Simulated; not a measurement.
# Where the states of glassy 83GeO₂-8Al₂O₃-8SrO (mol %) lie

Glassy 83GeO₂-8Al₂O₃-8SrO (mol %). The cell has 111 atoms. It was melted and quenched with a classical force field, then relaxed with the functional used here. Calculated with the LDA functional (a plane-wave cutoff of 420 eV and the Γ point alone). The curves show what each element contributes.

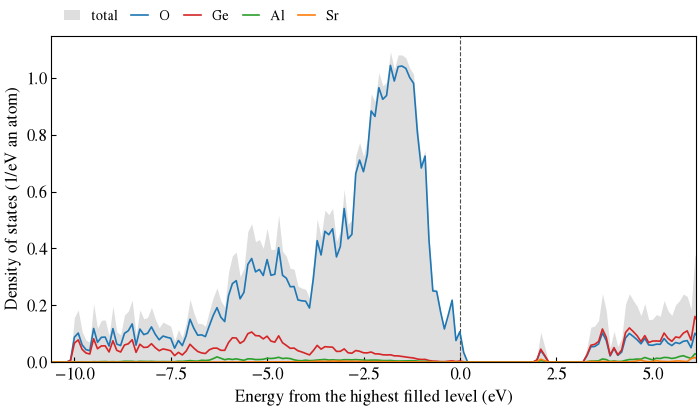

The gap between the highest filled and the lowest empty level is 2.1 eV. Only the Γ point was run; other k-points may narrow this a little. The uppermost 1.5 eV of filled states are almost all O p. Above the gap the curves fall short of the total, since atomic orbitals describe the empty states only in part. The lone peak at 2.1 eV is a single level: the Γ point catches only the bottom of that band, and more k-points would fill the empty stretch above it. Gaps from LDA are as a rule too small. Another cell of the same composition would give somewhat different levels, above all at the edges of the gap, where single levels can stand apart from the rest.

Cost of the run (SCF and DOS, LDA, SrAl2Ge10O24, 111 atoms, k-mesh 1×1×1, cutoff 420 eV): 36 s of wall time on 4 threads of Intel Xeon Platinum 8488C (Sapphire Rapids), shared host.
